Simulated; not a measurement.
# Single-point calculation of YbSn₂Au₂

System: YbSn₂Au₂ (5 atoms in the cell).
Method: DFT, r2SCAN, plane waves, PAW, Ueff = 6 eV on Yb f, no spin polarisation.

The structure is a generated one, with these elements put on the sites of a known structure type; it need not be a known phase. Figures and captions count atoms from 1; the log counts them from 0 in places.

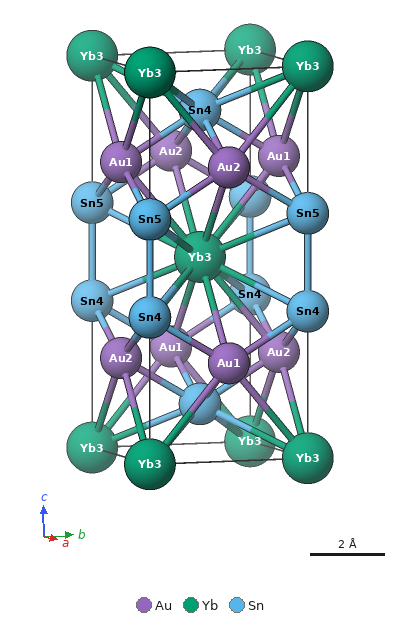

**Figure 1.** The structure (ball-and-stick view of the cell 2 times as large as that of the calculation, set on its symmetry axes, seen slightly off an axis; atoms are numbered from 1 in the order of the input).

### The input
```yaml
crystal:
  lattice:
    - [0.0, 4.584705, 0.0]
    - [4.584705, 0.0, 0.0]
    - [2.292353, 2.292353, -5.373955]
  atoms:
    - { symbol: Au, position: [0.75, 0.25, 0.5] }
    - { symbol: Au, position: [0.25, 0.75, 0.5] }
    - { symbol: Yb, position: [0.0, 0.0, 0.0] }
    - { symbol: Sn, position: [0.375, 0.375, 0.25] }
    - { symbol: Sn, position: [0.625, 0.625, 0.75] }
  symmetry: { tolerance: 0.0003 }
kpoints:
  mp_grid: { grid: [4, 4, 4], shift: [0, 0, 0] }
magnetization:
  spin_polarized: false
scf:
  occupations: { method: fermi_dirac }
  convergence: { dr2_threshold: 0.0001 }
hamiltonian:
  pseudopotentials: { kind: paw }
  xc: r2scan
  hubbard: { sites: [{ species: Yb, l: f, u_eff: 6.0 }], double_counting: fll }
basis:
  ecutwfc: 500
output:
  forces: true
  stress: true
  eigenvalues: true
  write_density: true
  write_potential: true
  elf: true
  volumetric_format: npy
```

Run on 1 thread of an Arm (aarch64) CPU, shared host.

Command:
```bash
dft run input.yaml --threads 1 --pin off --max-ram 2560MiB --backend cpu --events-out ev --progress --plain --runs-dir out
```

### The program's output
```
Warning: scf.convergence.dr2_threshold = 1e-4 eV is looser than this run's default, which is 1e-7 eV or tighter. The error in the forces grows as the threshold's square root, so leave the key out unless less accurate forces are enough
Warning: output.stress: scf.convergence.dr2_threshold = 1e-4 eV is looser than the 5e-10 eV advised for a printed stress (1e-10 eV for each atom of the cell: 5). What an SCF threshold leaves in a stress goes as its square root, and in the free energy as the threshold itself, and one threshold admits the most on a small cell: of the crystals measured, under no hybrid functional and no lock of the moments, on runs that ended without the residual-converged pass, on stresses that held no estimate of that error, the worst erred by over 100 MPa in a component at 1e-7 eV an atom and by under 5 at 1e-10. Set scf.convergence.dr2_threshold to 5e-10 eV or tighter. The threshold is an SCF's pass mark: one that does not reach it within its budget of iterations ends unconverged, or closes short of it on a stop that the run arms, and scf.convergence.dr2_threshold's page says what that costs each kind of run
Au: projections on atomic orbitals take those of the free atom [Kr 4d10 4f14] 5s2 5p6 5d10 6s1, of charge +0.00 (hamiltonian.pseudopotentials.projection_atoms); the dataset's partial waves leave at most 9.9e-5 of an orbital's norm unspanned inside its sphere
Yb: projections on atomic orbitals take those of the free atom [Kr 4d10] 4f14 5s2 5p6 5d0 6s2, of charge +0.00 (hamiltonian.pseudopotentials.projection_atoms); the dataset's partial waves leave at most 1.5e-4 of an orbital's norm unspanned inside its sphere
Sn: projections on atomic orbitals take those of the free atom [Kr] 4d10 5s2 5p2, of charge +0.00 (hamiltonian.pseudopotentials.projection_atoms); the dataset's partial waves leave at most 5.0e-6 of an orbital's norm unspanned inside its sphere
Engine: dft, aarch64-unknown-linux-gnu
Pseudopotentials: kind: paw
Pseudopotential: Au, paw, valence charge 19, recommended cutoff 500 eV (meta_gga), Au.paw
Pseudopotential: Yb, paw, valence charge 24, recommended cutoff 500 eV (meta_gga), Yb.paw
Pseudopotential: Sn, paw, valence charge 14, recommended cutoff 500 eV (meta_gga), Sn.paw
Functional definition: r2SCAN
  parameter k0 = 0.174
  parameter k1 = 0.065
  parameter a1 = 4.9479
  exchange = r2scan_x(k0 = k0, k1 = k1, a1 = a1)
  correlation = r2scan_c
Crystal: 5 atoms, lattice volume = 112.958 Å³
Basis set: ecut = 500 eV, 2903 PW (Γ), exchange–correlation on 144×144×192 points (64 copies of the dense FFT grid, shifted against one another)
Bands: 54, of which v1, the nominal top of the filled ones, is band 45 counted from 1 (44 counted from 0)
Symmetry: 16 space group operations
Space group: I4/mmm (ITA 139), of the structure as read, at distance tolerance 1.5e-3 Å
k-points: 13 of 64
Non-local potential: Au, projectors of the file, l = 0: 3, l = 1: 2, l = 2: 2, l = 3: 1
Non-local potential: Yb, projectors of the file, l = 0: 3, l = 1: 2, l = 2: 2, l = 3: 3
Non-local potential: Sn, projectors of the file, l = 0: 2, l = 1: 2, l = 2: 2, l = 3: 2
PAW form: soft (Blöchl's): semilocal exchange-correlation on the pseudo side does not see the compensation charge
PAW frozen core: Au, regenerated for the run's functional (the file was generated under x = pbe(κ = 0.804, μ = 0.2195149727645171), c = pbe(β = 0.06672455060314922))
PAW frozen core: Yb, regenerated for the run's functional (the file was generated under x = pbe(κ = 0.804, μ = 0.2195149727645171), c = pbe(β = 0.06672455060314922))
PAW frozen core: Sn, regenerated for the run's functional (the file was generated under x = pbe(κ = 0.804, μ = 0.2195149727645171), c = pbe(β = 0.06672455060314922))
PAW one-centre angular grid: Au, 590 points (default); XC on 160 Gauss nodes
PAW one-centre angular grid: Yb, 2702 points (default); XC on 160 Gauss nodes
PAW one-centre angular grid: Sn, 590 points (default); XC on 249 of its mesh's 2787 points in the sphere
Initial density: superposition of atomic densities (chi_scale 0.1, normalization cell, long waves of neutral atoms under a Hubbard term (reshape's long-wave potential 0.02 eV rms, cloud 2.75 Å wide))
Initial wavefunctions: pseudopotential atomic-orbital guess
Functional: x = r2scan, c = r2scan; τ floored in thin density (d = 2e-4 eV/Å³)
SCF iter   1: F=—  HF=-52217.530454 eV  |F-HF|=—  |Δ(HF+E_count)|=         —  Δρ=1.17e-1  dr2=2.84e1  dr2_τ=8.38e-1  ethr=3.10e-3  ⟨swp⟩=6.0  Hψ=2605  notcnv=0
preconditioner: auto → Resta (q_TF=auto, 2.627 Å⁻¹)  ε∞=4.8  [insulator: Δε(μ)=0.238 eV  Ē_g=15.163 eV  σ=0.100 eV  W_gap=0.52  n_scr=32 (ndim 8)  ℏωp=29.6 eV  f_vac=0.000  D(μ)=1.58/eV (n_scr^D=10)  ε∞_Penn≈4.8]
SCF iter   2: F=—  HF=-52212.311226 eV  |F-HF|=—  |Δ(HF+E_count)|=    5.22e0  Δρ=4.74e-2  dr2=2.29e0  dr2_τ=9.36e-1  ethr=3.10e-3  ⟨swp⟩=3.9  Hψ=1673  notcnv=0  defer=17
preconditioner: auto → Kerker (q_TF=auto, 2.627 Å⁻¹)  [metal: Δε(μ)=0.167 eV  Ē_g=14.720 eV  σ=0.100 eV  W_gap=0.38  n_scr=32 (ndim 8)  ℏωp=29.6 eV  f_vac=0.000  D(μ)=2.61/eV (n_scr^D=14)]
SCF iter   3: F=—  HF=-52212.530389 eV  |F-HF|=—  |Δ(HF+E_count)|=   2.19e-1  Δρ=3.78e-2  dr2=1.49e0  dr2_τ=2.93e-2  ethr=2.54e-3  ⟨swp⟩=3.3  Hψ=1634  notcnv=0  defer=20
SCF iter   4: F=—  HF=-52212.035574 eV  |F-HF|=—  |Δ(HF+E_count)|=   4.95e-1  Δρ=2.41e-2  dr2=6.47e-1  dr2_τ=7.21e-3  ethr=1.66e-3  ⟨swp⟩=2.2  Hψ=1051  notcnv=0  defer=22
SCF iter   5: F=—  HF=-52211.854048 eV  |F-HF|=—  |Δ(HF+E_count)|=   1.82e-1  Δρ=3.66e-3  dr2=2.42e-2  dr2_τ=9.37e-4  ethr=7.19e-4  ⟨swp⟩=3.0  Hψ=1476  notcnv=0  defer=22
SCF iter   6: F=—  HF=-52211.856802 eV  |F-HF|=—  |Δ(HF+E_count)|=   2.75e-3  Δρ=2.93e-3  dr2=1.07e-2  dr2_τ=6.67e-5  ethr=2.69e-5  ⟨swp⟩=2.0  Hψ=1293  notcnv=0  defer=22
SCF iter   7: F=—  HF=-52211.859106 eV  |F-HF|=—  |Δ(HF+E_count)|=   2.30e-3  Δρ=1.74e-3  dr2=4.89e-3  dr2_τ=2.23e-5  ethr=1.19e-5  ⟨swp⟩=2.0  Hψ=1115  notcnv=0  defer=22
SCF iter   8: F=—  HF=-52211.857828 eV  |F-HF|=—  |Δ(HF+E_count)|=   1.28e-3  Δρ=3.45e-4  dr2=3.80e-4  dr2_τ=2.36e-6  ethr=5.43e-6  ⟨swp⟩=2.0  Hψ=1123  notcnv=0  defer=22
SCF iter   9: F=—  HF=-52211.857716 eV  |F-HF|=—  |Δ(HF+E_count)|=   1.12e-4  Δρ=8.99e-5  dr2=1.26e-5  dr2_τ=7.18e-7  ethr=4.22e-7  ⟨swp⟩=2.0  Hψ=1164  notcnv=0  defer=22
SCF iter  10: F=-52211.857713 eV  HF=-52211.857714 eV  |F-HF|=8.74e-7  |Δ(HF+E_count)|=   2.80e-6  Δρ=4.27e-5  dr2=2.50e-6  dr2_τ=1.02e-7  ethr=1.40e-8  ⟨swp⟩=17.6  Hψ=7272  notcnv=0
SCF 1 converged in 10 iterations: F = -52211.857713 eV  dr2 = 2.50e-6
  greatest PAW one-centre occupation: 1.003 electrons in one spin orbital (limit 2), on the Au atom at site 1 (counted from 0), in its partial waves of l = 0
```

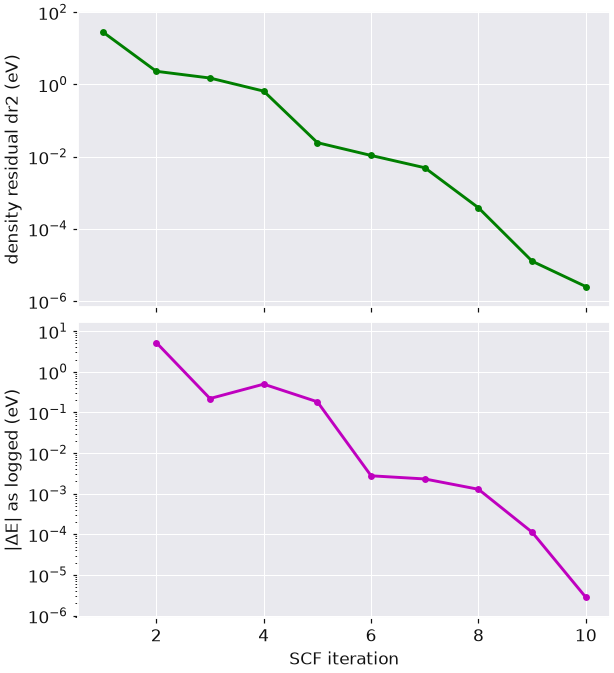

**Figure 2.** Convergence of the self-consistent field: density residual dr2 and size of the energy change against the SCF iteration. The residual falls at every step.

```
SCF converged after 10 iterations
Free energy (F): -52211.857713 eV
Harris-Foulkes:  -52211.857714 eV  (|F-HF|=8.74e-7)
Internal energy: -52211.802766 eV  (E = F + TS)
E sigma→0 (E₀):  -52211.830239 eV
Entropy (-TS):   -0.054947 eV (-10.989 meV/atom)
Fermi energy:    14.804827 eV
--- Per-component energies (eV) ---
  E_band       = -681.833218
  E_kinetic    = 1942.322713
  E_local      = -11793.572028  (includes V_loc(G=0)·N_el)
  E_nonlocal   = 643.564556
  E_hartree    = 5466.064541
  E_xc         = -1347.292476
  E_vxc        = -1055.450306  (∫ρ·V_xc dr)
  E_hubbard    = 0.099790  (on-site DFT+U / exact-exchange correction)
  E_vhub       = -41.700092  (the Hubbard potential's part of the band-sum identity)
  E_paw        = -35157.615843  (= ΣΔE_a)
  E_vpaw       = -1379.803242  (= ΣTr[D̂ρ^β])
  E_aug_tail   = 0.001457  (compensation charges beyond the density's cutoff)
  E_vtau       = 70.553681  (kinetic-family band-sum trace: ∫τ·v_τ [+ j·A + Jᵃ·Aᵃ] dr)
  E_ewald      = -11967.342675
  E_core_change = 1.967199  (= ΣΔE_core)
  E_smearing   = -0.054947  (= −TS)
  E_closure    = -0.000000  (closes the sum)
  Σ components = -52211.857713   (vs F -52211.857713, Δ=0.00e0)
--- Forces (eV/Å), atoms counted from 1 ---
  atom   1  Au     0.00000000    -0.00000000     0.00000000
  atom   2  Au    -0.00000000     0.00000000    -0.00000000
  atom   3  Yb    -0.00000000    -0.00000000     0.00000000
  atom   4  Sn    -0.00000002    -0.00000002     0.43274955
  atom   5  Sn     0.00000002     0.00000002    -0.43274955
  max |Σ_I F_I| component: 1.73e-18 eV/Å
--- Stress (GPa, compression-positive) ---
        6.915940       0.000000      -0.000000
        0.000000       6.915940      -0.000000
       -0.000000      -0.000000       7.889953
  P = ⅓ Tr σ = 7.2406 GPa (72.406 kbar)
--- Band table (eV; the first three rows and the last of 13) ---
  k-point 0: bands = ["-93.5227", "-93.5216", "-44.4031", "-44.4031", "-44.3746", "-44.3746", "-44.3478", "-44.3428", "-37.2121", "-9.1407", "-9.1407", "-9.1320", "-7.5400", "-7.3547", "-7.3547", "-7.2417", "-7.2282", "-7.2081", "-7.1645", "-7.1645", "-7.1639", "-7.0285", "3.5823", "6.4699", "8.1470", "8.7135", "8.7840", "8.7840", "9.9646", "9.9646", "10.2407", "10.4414", "11.0540", "11.2428", "11.5004", "13.0417", "13.0417", "13.0715", "13.0913", "13.1078", "13.1078", "13.1302", "13.4684", "13.4684", "15.3780", "15.7611", "16.3287", "16.3287", "17.5940", "19.0792", "19.1912", "20.1699", "21.1529", "21.1529"]
  k-point 1: bands = ["-93.5227", "-93.5215", "-44.4031", "-44.4031", "-44.3746", "-44.3746", "-44.3478", "-44.3428", "-37.2121", "-9.1405", "-9.1405", "-9.1331", "-7.5414", "-7.3590", "-7.3590", "-7.2499", "-7.2201", "-7.2019", "-7.1701", "-7.1600", "-7.1600", "-7.0282", "3.9034", "5.9178", "8.2296", "8.7147", "8.8240", "8.8240", "9.9052", "9.9234", "9.9234", "10.1542", "10.4415", "11.2428", "12.8897", "12.8897", "13.0472", "13.0679", "13.0753", "13.0753", "13.0954", "13.3881", "13.3881", "13.5787", "14.7767", "17.1889", "17.2522", "17.2522", "17.4490", "18.9994", "19.2342", "20.1879", "20.1879", "20.3030"]
  k-point 2: bands = ["-93.5227", "-93.5214", "-44.4032", "-44.4032", "-44.3746", "-44.3746", "-44.3478", "-44.3429", "-37.2121", "-9.1403", "-9.1403", "-9.1342", "-7.5431", "-7.3632", "-7.3632", "-7.2550", "-7.2151", "-7.1901", "-7.1819", "-7.1558", "-7.1558", "-7.0276", "4.5789", "5.0510", "8.2431", "8.7159", "8.8706", "8.8706", "9.4989", "9.8711", "9.8711", "10.0723", "10.4416", "11.2427", "12.7094", "12.7094", "13.0646", "13.0843", "13.0843", "13.0979", "13.0995", "13.3765", "13.3765", "14.5735", "15.7584", "17.4602", "17.4956", "18.6017", "18.6017", "18.9230", "19.1805", "19.3651", "19.7976", "19.7976"]
  k-point 12: bands = ["-93.5221", "-93.5221", "-44.4059", "-44.4059", "-44.3723", "-44.3723", "-44.3451", "-44.3451", "-37.2117", "-9.1611", "-9.1611", "-9.1297", "-7.5392", "-7.3723", "-7.3723", "-7.2352", "-7.2106", "-7.2008", "-7.1739", "-7.1739", "-7.1688", "-7.0267", "5.3826", "6.9642", "7.9229", "7.9229", "9.4881", "9.4881", "9.7097", "9.7097", "9.9993", "10.2205", "10.3105", "10.3115", "11.8917", "11.8917", "11.9635", "13.0598", "13.0598", "13.0936", "13.0936", "13.1056", "13.1180", "13.1195", "13.1945", "13.1945", "16.8265", "18.7380", "19.4879", "19.4879", "20.5457", "20.6086", "21.2860", "21.7722"]
Occupation matrices written to [file]
```

### File rho_z.tsv
```
# z_ang	rho[e/angstrom^3]
# format = dft-planar-average/11
# lattice	-0.000000000	4.584705000	0.000000213
# lattice	4.584705000	-0.000000000	0.000000213
# lattice	2.292352750	2.292352750	-5.373954787
# sites	5
# site	79	2.292352625	4.584705125	-2.686977180
# site	79	4.584705125	2.292352625	-2.686977180
# site	70	0.000000000	0.000000000	0.000000000
# site	50	2.292352562	2.292352562	-1.343488537
# site	50	4.584705187	4.584705187	-4.030465823
0.000000	1.335641e0
0.130752	1.262170e0
0.261503	1.070027e0
0.392255	8.262205e-1
0.523006	6.015047e-1
0.653758	4.414157e-1
0.784510	3.595819e-1
0.915261	3.499985e-1
1.046013	3.977062e-1
1.176765	4.841640e-1
1.307516	5.844020e-1
1.438268	6.677938e-1
1.569019	7.083392e-1
1.699771	6.949584e-1
1.830523	6.407750e-1
1.961274	5.742981e-1
2.092026	5.302399e-1
2.222778	5.481622e-1
2.353529	6.476943e-1
2.484281	8.180018e-1
2.615032	1.034946e0
2.745784	1.267111e0
2.876536	1.477521e0
3.007287	1.626785e0
3.138039	1.681043e0
3.268791	1.626785e0
3.399542	1.477521e0
3.530294	1.267111e0
3.661045	1.034946e0
3.791797	8.180018e-1
3.922549	6.476943e-1
4.053300	5.481622e-1
4.184052	5.302399e-1
4.314803	5.742981e-1
4.445555	6.407750e-1
4.576307	6.949584e-1
4.707058	7.083392e-1
4.837810	6.677938e-1
4.968562	5.844020e-1
5.099313	4.841640e-1
5.230065	3.977062e-1
5.360816	3.499985e-1
5.491568	3.595819e-1
5.622320	4.414157e-1
5.753071	6.015047e-1
5.883823	8.262205e-1
6.014575	1.070027e0
6.145326	1.262170e0
```

### File v_z.tsv
```
# z_ang	v_es[eV]	v_tot[eV]
# format = dft-planar-average/11
# xc	r2scan
# density_cutoff_ev	2000
# datasets	Au=:simpson_from_first_knot:soft:shift=0	Yb=:simpson_from_first_knot:soft:shift=0	Sn=:simpson_from_first_knot:soft:shift=0
# lattice	-0.000000000	4.584705000	0.000000213
# lattice	4.584705000	-0.000000000	0.000000213
# lattice	2.292352750	2.292352750	-5.373954787
# sites	5
# site	79	2.292352625	4.584705125	-2.686977180
# site	79	4.584705125	2.292352625	-2.686977180
# site	70	0.000000000	0.000000000	0.000000000
# site	50	2.292352562	2.292352562	-1.343488537
# site	50	4.584705187	4.584705187	-4.030465823
0.000000	8.469665e0	-1.954197e0
0.130752	8.548014e0	-1.804204e0
0.261503	8.750015e0	-1.529711e0
0.392255	8.987633e0	-1.276756e0
0.523006	9.226050e0	-9.528902e-1
0.653758	9.538370e0	-5.441365e-1
0.784510	1.003707e1	-6.179627e-2
0.915261	1.078446e1	5.585632e-1
1.046013	1.173251e1	1.288744e0
1.176765	1.272549e1	1.961797e0
1.307516	1.357168e1	2.417627e0
1.438268	1.413560e1	2.595630e0
1.569019	1.434802e1	2.487677e0
1.699771	1.415812e1	2.101002e0
1.830523	1.356529e1	1.422252e0
1.961274	1.258676e1	3.731950e-1
2.092026	1.118570e1	-1.148401e0
2.222778	9.443573e0	-3.119612e0
2.353529	7.634685e0	-5.303597e0
2.484281	6.052793e0	-7.371069e0
2.615032	4.845376e0	-9.111198e0
2.745784	3.991240e0	-1.044971e1
2.876536	3.400553e0	-1.139798e1
3.007287	3.035487e0	-1.198676e1
3.138039	2.912422e0	-1.219047e1
3.268791	3.035487e0	-1.198676e1
3.399542	3.400553e0	-1.139798e1
3.530294	3.991240e0	-1.044971e1
3.661045	4.845376e0	-9.111198e0
3.791797	6.052793e0	-7.371069e0
3.922549	7.634685e0	-5.303597e0
4.053300	9.443573e0	-3.119612e0
4.184052	1.118570e1	-1.148401e0
4.314803	1.258676e1	3.731950e-1
4.445555	1.356529e1	1.422252e0
4.576307	1.415812e1	2.101002e0
4.707058	1.434802e1	2.487677e0
4.837810	1.413560e1	2.595630e0
4.968562	1.357168e1	2.417627e0
5.099313	1.272549e1	1.961797e0
5.230065	1.173251e1	1.288744e0
5.360816	1.078446e1	5.585632e-1
5.491568	1.003707e1	-6.179627e-2
5.622320	9.538370e0	-5.441365e-1
5.753071	9.226050e0	-9.528902e-1
5.883823	8.987633e0	-1.276756e0
6.014575	8.750015e0	-1.529711e0
6.145326	8.548014e0	-1.804204e0
```

### Key numbers

```csv
quantity,value
outcome,converged
space group (tolerance 0.01 Å),I4/mmm (139)
electrons treated,90
free energy,−52211.8577 eV
Fermi energy,14.805 eV
pressure,7.24 GPa
largest force (length of the vector),0.433 eV/Å
wall time,24 s
peak memory,0.85 GiB
```

Settings chosen away from the usual ones: hamiltonian.hubbard set to {"sites": [{"species": "Yb", "l": "f", "u_eff": 6.0}], "double_counting": "fll"}; scf.convergence.dr2_threshold set to 0.0001. These settings are looser than, or depart from, a standard set-up, so the numbers are not reference values for this system. The program warns: the SCF threshold is loose for the printed forces; the SCF threshold is looser than advised for the printed stress. DFT+U on an f shell has many self-consistent states, and spin–orbit coupling is left out here.
